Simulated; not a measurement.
Single-point calculation of Ti

Ti (1 atom in the cell), set up with DFT, LDA, plane waves, PAW.

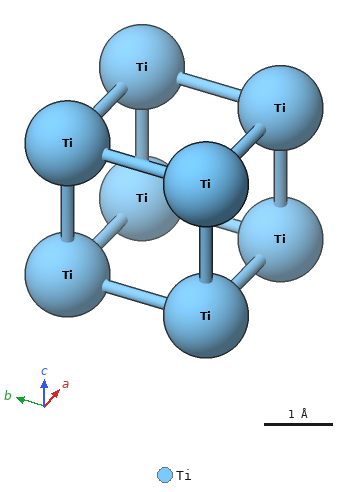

Fig. 1: The structure as given in the input (ball-and-stick view of the cell of the calculation, seen at an oblique angle). An atom can appear more than once, as a periodic image. Near neighbours in the periodic cell (some may lie outside the picture): Ti has 6 Ti at 2.32 Å.

Input file
```yaml
crystal:
  lattice:
    - [2.3169024762, 0.0, 0.0]
    - [0.0, 2.3169024762, 0.0]
    - [0.0, 0.0, 2.3169024762]
  atoms:
    - { symbol: Ti, position: [0.0, 0.0, 0.0] }
kpoints:
  mp_grid: { grid: [15, 15, 15] }
scf:
  occupations: { method: fermi_dirac, width: 0.05 }
  max_iter: "yes please"
hamiltonian:
  xc: lda
  pseudopotentials: { kind: paw }
output:
  forces: true
  stress: true
  eigenvalues: true
  populations: true
```

Run on 1 thread of Arm Neoverse V1, 112 GiB of memory available, shared host.

Launched with:
```bash
dft run input.yaml --threads 1 --pin off --max-ram 2048MiB --backend cpu --events-out ev --progress --plain --runs-dir out
```

Log
```
Error: YAML parse error: error: line 12 column 13: invalid u64
  --> <input>:12:13
   |
10 | scf:
11 |   occupations: { method: fermi_dirac, width: 0.05 }
12 |   max_iter: "yes please"
   |             ^ invalid u64
13 | hamiltonian:
14 |   xc: lda
   |
```

Outcome

```json
{"quantity": "outcome", "value": "refused by the program"}
{"quantity": "space group (tolerance 0.01 Å)", "value": "Pm-3m (221)"}
```

Diagnosis

The input was spoiled on purpose: a value of the wrong type. The program refused the input: “YAML parse error: error: line 12 column 13: invalid u64 --> <input>:12:13 | 10 | scf: 11 | occupations: { method: fermi_dirac, width: 0.05 } 12 | max_iter: "yes please" | ^ invalid u64 13 | hamiltonian: 14 | xc: lda |”

Timing: the run behind this lasted 0.02 s of wall time on one thread of Arm Neoverse V1. The machine was shared, so the time is rough. The program was a development build.
